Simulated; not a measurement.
## NaTiSe2: single-point calculation

System: NaTiSe2 (R-3m, 4 atoms in the cell).
Method: DFT LDA+U, spin-orbit coupling, plane waves, PAW, Ueff = 2 eV on Ti atom 2 d.

The structure was built on a prototype by a generator; it need not be a known phase. The run did not end well. It belongs to a series of runs on one base structure; here: spin-orbit coupling, direction held.

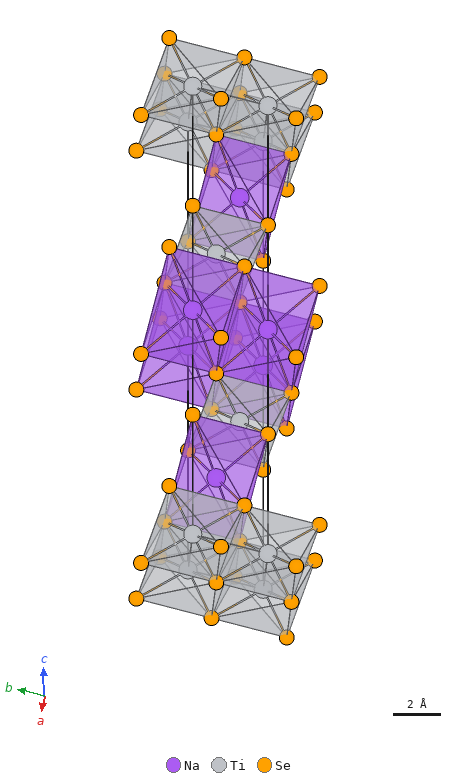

**Figure 1.** The structure as given in the input (polyhedral view of the cell 3 times as large as that of the calculation, set on its symmetry axes, seen at an oblique angle; polyhedra are completed across the faces of the cell). An atom can appear more than once, as a periodic image.

**Input**
```yaml
crystal:
  lattice:
    - [1.94251647, 1.12151241, 7.05207605]
    - [-1.94251647, 1.12151241, 7.05207605]
    - [0.0, -2.24302481, 7.05207605]
  atoms:
    - { symbol: Na, position: [0.5, 0.5, 0.5] }
    - { symbol: Ti, position: [0.0, 0.0, 0.0], spin: 1.0, spin_axis: [0.57735, 0.57735, 0.57735] }
    - { symbol: Se, position: [0.2667, 0.2667, 0.2667] }
    - { symbol: Se, position: [0.7333, 0.7333, 0.7333] }
basis:
  ecutwfc: 420
  ecutrho_ratio: 4
kpoints:
  mp_grid: { grid: [6, 6, 6] }
hamiltonian:
  xc: lda
  hubbard:
    sites:
      - { site: 1, l: d, u_eff: 2.0, starting_ns: [{ occupation_matrix: s1 }] }
    occupation_matrices:
      s1:
        spinor_matrix:
          - [[0.02, 0.0], [0.0, 0.0], [0.0, 0.0], [0.0, 0.0], [0.0, 0.0], [0.0, 0.0], [0.0, 0.0], [0.0, 0.0], [0.0, 0.0], [0.0, 0.0]]
          - [[0.0, 0.0], [0.02, 0.0], [0.0, 0.0], [0.0, 0.0], [0.0, 0.0], [0.0, 0.0], [0.0, 0.0], [0.0, 0.0], [0.0, 0.0], [0.0, 0.0]]
          - [[0.0, 0.0], [0.0, 0.0], [0.67842, 0.0], [0.24454, 0.0], [0.0, 0.0], [0.0, 0.0], [0.0, 0.0], [0.241, -0.241], [0.08951, -0.08951], [0.0, 0.0]]
          - [[0.0, 0.0], [0.0, 0.0], [0.24454, 0.0], [0.11082, 0.0], [0.0, 0.0], [0.0, 0.0], [0.0, 0.0], [0.08951, -0.08951], [0.03324, -0.03324], [0.0, 0.0]]
          - [[0.0, 0.0], [0.0, 0.0], [0.0, 0.0], [0.0, 0.0], [0.02, 0.0], [0.0, 0.0], [0.0, 0.0], [0.0, 0.0], [0.0, 0.0], [0.0, 0.0]]
          - [[0.0, 0.0], [0.0, 0.0], [0.0, 0.0], [0.0, 0.0], [0.0, 0.0], [0.02, 0.0], [0.0, 0.0], [0.0, 0.0], [0.0, 0.0], [0.0, 0.0]]
          - [[0.0, 0.0], [0.0, 0.0], [0.0, 0.0], [0.0, 0.0], [0.0, 0.0], [0.0, 0.0], [0.02, 0.0], [0.0, 0.0], [0.0, 0.0], [0.0, 0.0]]
          - [[0.0, 0.0], [0.0, 0.0], [0.241, 0.241], [0.08951, 0.08951], [0.0, 0.0], [0.0, 0.0], [0.0, 0.0], [0.19642, 0.0], [0.06552, 0.0], [0.0, 0.0]]
          - [[0.0, 0.0], [0.0, 0.0], [0.08951, 0.08951], [0.03324, 0.03324], [0.0, 0.0], [0.0, 0.0], [0.0, 0.0], [0.06552, 0.0], [0.04434, 0.0], [0.0, 0.0]]
          - [[0.0, 0.0], [0.0, 0.0], [0.0, 0.0], [0.0, 0.0], [0.0, 0.0], [0.0, 0.0], [0.0, 0.0], [0.0, 0.0], [0.0, 0.0], [0.02, 0.0]]
    ns_hold: { iters: 8 }
scf:
  occupations: { method: gaussian, width: 0.05 }
  lower_state_search: "off"
  max_iter: 150
output:
  forces: true
  stress: true
  eigenvalues: true
  populations: true
  hubbard: { sites: [{ site: 1, l: d }] }
magnetization:
  noncollinear: true
  spin_orbit: true
  spin_locking: { lock_directions: true }
```

Command:
```bash
dft run input.yaml --threads 2 --pin off --max-ram 3072MiB --backend cpu --events-out ev --progress --plain --runs-dir out
```

**Output**
```
Warning: output.stress: scf.convergence.dr2_threshold = 1e-7 eV (the SCF's general default) is looser than the 4e-10 eV advised for a printed stress (1e-10 eV for each atom of the cell: 4). What an SCF threshold leaves in a stress goes as its square root, and in the free energy as the threshold itself, and one threshold admits the most on a small cell: of the crystals measured, under no hybrid functional and no lock of the moments, on runs that ended without the residual-converged pass, on stresses that held no estimate of that error, the worst erred by over 100 MPa in a component at 1e-7 eV an atom and by under 5 at 1e-10. Set scf.convergence.dr2_threshold to 4e-10 eV or tighter. The threshold is an SCF's pass mark: one that does not reach it within its budget of iterations ends unconverged, or closes short of it on a stop that the run arms, and scf.convergence.dr2_threshold's page says what that costs each kind of run
Warning: output.stress: the lock of the moments that magnetization.spin_locking holds to the close lets an SCF meet its threshold on dr2 anywhere within the lock's freeze window, and the stress can move with the moments there: no threshold on dr2 bounds that. The window is the square root of the freeze energy over magnetization.spin_locking.lambda. Set magnetization.spin_locking.freeze_energy_tol to 1e-7 of magnetization.spin_locking.lambda or tighter (1e-7 eV at magnetization.spin_locking.lambda's default), and hold the SCF's own gates tight with it: the threshold on dr2 and, on a non-collinear run, whose gate on the magnetisation can be let go, scf.convergence.magnetization_residual_energy_tol, under 2e-7 eV over the cell's volume in cubic angstroms (a run under these bars is not thereby shown to hold its stress)
basis.fft_grid_basis auto: the FFT boxes are laid along the combinations [[1, 0, -1], [0, 1, -1], [0, 0, 1]] of the cell's own vectors, 3.885, 3.885 and 7.400 Å long. The dense box has 27×27×50 points. Along the cell's own vectors, as sized, it would have 50×50×50, 3.43 times as many. basis.fft_grid_basis: typed keeps the cell's own vectors: state it where this run's energies or levels are differenced outside the engine with another run's, or held beside a run that keeps those vectors.
Na: projections on atomic orbitals take those of the free atom [He] 2s2 2p6 3s1, of charge +0.00 (hamiltonian.pseudopotentials.projection_atoms); the dataset's partial waves leave at most 1.9e-11 of an orbital's norm unspanned inside its sphere
Ti: projections on atomic orbitals take those of the free atom [Ne] 3s2 3p6 3d2 4s2, of charge +0.00 (hamiltonian.pseudopotentials.projection_atoms); the dataset's partial waves leave at most 2.6e-10 of an orbital's norm unspanned inside its sphere
Se: projections on atomic orbitals take those of the free atom [Ar] 3d10 4s2 4p4, of charge +0.00 (hamiltonian.pseudopotentials.projection_atoms); the dataset's partial waves leave at most 1.8e-9 of an orbital's norm unspanned inside its sphere
Engine: dft, aarch64-unknown-linux-gnu
Pseudopotentials: kind: paw_fr
Pseudopotential: Na, paw_fr, valence charge 9, recommended cutoff 420 eV (normal), Na.paw#standard-fr
Pseudopotential: Ti, paw_fr, valence charge 12, recommended cutoff 420 eV (normal), Ti.paw#standard-fr
Pseudopotential: Se, paw_fr, valence charge 16, recommended cutoff 420 eV (normal), Se.paw#standard-fr
Functional definition: SPW92
  exchange = slater_x
  correlation = pw_c
Crystal: 4 atoms, lattice volume = 92.180 Å³
Basis set: ecut = 420 eV, 1811 PW (Γ), FFT grids on a1−a3, a2−a3, a3
Bands: 64, of which v1, the nominal top of the filled ones, is band 53 counted from 1 (52 counted from 0)
Symmetry: 2 space group operations
Magnetic group: BNS 2.4 (UNI 4), of the structure as read, at distance tolerance 4.5e-5 Å
k-points: 112 of 216
Projection manifold: j_resolved (fully-relativistic pseudo-atomic orbitals)
Non-local potential: Na, projectors of the file, l = 0: 3, l = 1: 4, l = 2: 2
Non-local potential: Ti, projectors of the file, l = 0: 3, l = 1: 4, l = 2: 6, l = 3: 2
Non-local potential: Se, projectors of the file, l = 0: 2, l = 1: 4, l = 2: 6, l = 3: 2
PAW form: soft (Blöchl's): semilocal exchange-correlation on the pseudo side does not see the compensation charge
PAW frozen core: Na, regenerated for the run's functional, and the local potential with it (the file was generated under x = pbe(κ = 0.804, μ = 0.2195149727645171), c = pbe(β = 0.06672455060314922))
PAW frozen core: Ti, regenerated for the run's functional, and the local potential with it (the file was generated under x = pbe(κ = 0.804, μ = 0.2195149727645171), c = pbe(β = 0.06672455060314922))
PAW frozen core: Se, regenerated for the run's functional, and the local potential with it (the file was generated under x = pbe(κ = 0.804, μ = 0.2195149727645171), c = pbe(β = 0.06672455060314922))
PAW one-centre angular grid: Na, 110 points (default); XC on 64 Gauss nodes
PAW one-centre angular grid: Ti, 590 points (default); XC on 64 Gauss nodes
PAW one-centre angular grid: Se, 590 points (default); XC on 64 Gauss nodes
Initial density: superposition of atomic densities (chi_scale 0.1, normalization cell, long waves kept (reshape's long-wave potential 0.20 eV rms))
Starting moments: Σ|m| = 1 μB on 1 of 4 sites
Initial wavefunctions: pseudopotential atomic-orbital guess
Functional: x = slater, c = lda
SCF iter   1: F=-14684.917317 eV  HF=-14687.100262 eV  |F-HF|=2.18e0  |Δ(HF+E_count)|=         —  Δρ=5.16e-2  dr2=2.63e0  dr2_m=1.66e-1  ethr=3.10e-3  |M|=1.00e0 ∫|m|=1.08e0 μB  |m|>n=0.0e0 m-floor=0.0e0 τ_xc=1.2e-17  β_m=0.30  ⟨swp⟩=8.2  Hψ=33630  notcnv=0  defer=1
preconditioner: auto → Resta (q_TF=auto, 2.488 Å⁻¹)  ε∞=5.8  [insulator: Δε(μ)=0.410 eV  Ē_g=7.266 eV  σ=0.050 eV  W_gap=1.00  n_scr=28 (ndim 8)  ℏωp=15.9 eV  f_vac=0.010  D(μ)=0.00/eV (n_scr^D=0)  ε∞_Penn≈5.8]
spin=Noncollinear: Resta preconditioning applied to the charge; magnetization (m_x, m_y, m_z) channels mix plain (no charge-response kernel on spin).
SCF iter   2: F=-14685.664024 eV  HF=-14686.621060 eV  |F-HF|=9.57e-1  |Δ(HF+E_count)|=   4.79e-1  Δρ=3.47e-2  dr2=1.24e0  dr2_m=8.61e-2  ethr=3.10e-3  |M|=1.00e0 ∫|m|=1.10e0 μB  |m|>n=0.0e0 m-floor=0.0e0 τ_xc=1.2e-17  β_m=0.61  ⟨swp⟩=2.0  Hψ=10620  notcnv=0  defer=353
SCF iter   3: F=-14686.175689 eV  HF=-14686.215676 eV  |F-HF|=4.00e-2  |Δ(HF+E_count)|=   4.05e-1  Δρ=6.77e-3  dr2=6.40e-2  dr2_m=1.38e-3  ethr=2.34e-3  |M|=1.00e0 ∫|m|=1.13e0 μB  |m|>n=0.0e0 m-floor=0.0e0 τ_xc=1.3e-17  β_m=0.71  ⟨swp⟩=2.7  Hψ=13551  notcnv=0  defer=353
SCF iter   4: F=-14686.179017 eV  HF=-14686.195328 eV  |F-HF|=1.63e-2  |Δ(HF+E_count)|=   2.03e-2  Δρ=3.66e-3  dr2=2.13e-2  dr2_m=1.44e-4  ethr=1.21e-4  |M|=1.00e0 ∫|m|=1.15e0 μB  |m|>n=0.0e0 m-floor=0.0e0 τ_xc=1.3e-17  β_m=0.69  ⟨swp⟩=2.9  Hψ=9789  notcnv=0  defer=359
SCF iter   5: F=-14686.189304 eV  HF=-14686.191495 eV  |F-HF|=2.19e-3  |Δ(HF+E_count)|=   3.83e-3  Δρ=1.71e-3  dr2=3.75e-3  dr2_m=4.80e-5  ethr=4.02e-5  |M|=1.00e0 ∫|m|=1.14e0 μB  |m|>n=0.0e0 m-floor=0.0e0 τ_xc=1.3e-17  β_m=0.73  ⟨swp⟩=2.8  Hψ=12396  notcnv=0  defer=337
SCF iter   6: F=-14686.190918 eV  HF=-14686.190952 eV  |F-HF|=3.36e-5  |Δ(HF+E_count)|=   5.43e-4  Δρ=4.59e-4  dr2=2.26e-4  dr2_m=3.63e-6  ethr=7.07e-6  |M|=1.00e0 ∫|m|=1.14e0 μB  |m|>n=0.0e0 m-floor=0.0e0 τ_xc=1.3e-17  β_m=0.76  ⟨swp⟩=2.4  Hψ=10523  notcnv=0  defer=331
SCF iter   7: F=-14686.190947 eV  HF=-14686.190949 eV  |F-HF|=2.05e-6  |Δ(HF+E_count)|=   2.63e-6  Δρ=1.27e-4  dr2=1.85e-5  dr2_m=2.72e-8  ethr=4.27e-7  |M|=1.00e0 ∫|m|=1.14e0 μB  |m|>n=0.0e0 m-floor=0.0e0 τ_xc=1.2e-17  β_m=0.74  ⟨swp⟩=2.0  Hψ=12216  notcnv=0  defer=331
SCF iter   8: F=-14686.190953 eV  HF=-14686.190952 eV  |F-HF|=1.05e-6  |Δ(HF+E_count)|=   2.87e-6  Δρ=4.22e-5  dr2=1.99e-6  dr2_m=3.36e-8  ethr=3.48e-8  |M|=1.00e0 ∫|m|=1.14e0 μB  |m|>n=0.0e0 m-floor=0.0e0 τ_xc=1.3e-17  β_m=0.87  ⟨swp⟩=2.0  Hψ=12356  notcnv=0  defer=331
SCF iter   9: F=-14686.190953 eV  HF=-14686.190953 eV  |F-HF|=1.03e-9  |Δ(HF+E_count)|=   1.25e-6  Δρ=9.72e-6  dr2=1.48e-7  dr2_m=6.81e-10  ethr=3.76e-9  |M|=1.00e0 ∫|m|=1.14e0 μB  |m|>n=0.0e0 m-floor=0.0e0 τ_xc=1.3e-17  β_m=0.87  ⟨swp⟩=2.0  Hψ=8087  notcnv=0  defer=331
Mixer restart at iter 9: flushing history
SCF iter  10: F=-14686.548740 eV  HF=-14686.191143 eV  |F-HF|=3.58e-1  |Δ(HF+E_count)|=         —  Δρ=2.67e-5  dr2=7.81e-7  dr2_m=9.58e-9  ethr=2.79e-10  |M|=1.00e0 ∫|m|=1.14e0 μB  |m|>n=0.0e0 m-floor=0.0e0 τ_xc=1.3e-17  β_m=0.87  ⟨swp⟩=2.0  Hψ=12550  notcnv=0  defer=331
SCF iter  11: F=-14686.551425 eV  HF=-14686.607707 eV  |F-HF|=5.63e-2  |Δ(HF+E_count)|=   4.17e-1  Δρ=9.22e-3  dr2=1.19e-1  dr2_m=7.21e-3  ethr=2.79e-10  |M|=1.00e0 ∫|m|=1.18e0 μB  |m|>n=0.0e0 m-floor=0.0e0 τ_xc=1.3e-17  β_m=0.16  ⟨swp⟩=5.5  Hψ=19882  notcnv=0  defer=331
SCF iter  12: F=-14686.602432 eV  HF=-14686.609979 eV  |F-HF|=7.55e-3  |Δ(HF+E_count)|=   2.27e-3  Δρ=6.88e-3  dr2=5.44e-2  dr2_m=6.15e-3  ethr=2.79e-10  |M|=1.00e0 ∫|m|=1.18e0 μB  |m|>n=0.0e0 m-floor=0.0e0 τ_xc=1.3e-17  β_m=0.20  ⟨swp⟩=5.0  Hψ=26055  notcnv=0  defer=298
SCF iter  13: F=-14686.637387 eV  HF=-14686.613151 eV  |F-HF|=2.42e-2  |Δ(HF+E_count)|=   3.17e-3  Δρ=3.95e-3  dr2=9.74e-3  dr2_m=3.32e-3  ethr=2.79e-10  |M|=1.00e0 ∫|m|=1.17e0 μB  |m|>n=0.0e0 m-floor=0.0e0 τ_xc=1.3e-17  β_m=0.32  ⟨swp⟩=5.0  Hψ=27009  notcnv=0  defer=287
```

**Outcome**

| quantity | value |
| --- | --- |
| outcome | stopped at the time limit |
| space group (tolerance 0.01 Å) | R-3m (166) |
| hardware | 2 threads of Arm Neoverse N1, 16 GiB of memory available, shared host |
| wall time | 4.6 min (CPU time 9.1 min) |
| peak memory | 1.8 GiB |

**What went wrong**

The run was cut off by its time limit, so the output is incomplete. Notes on the run: the SCF threshold is looser than advised for the printed stress.
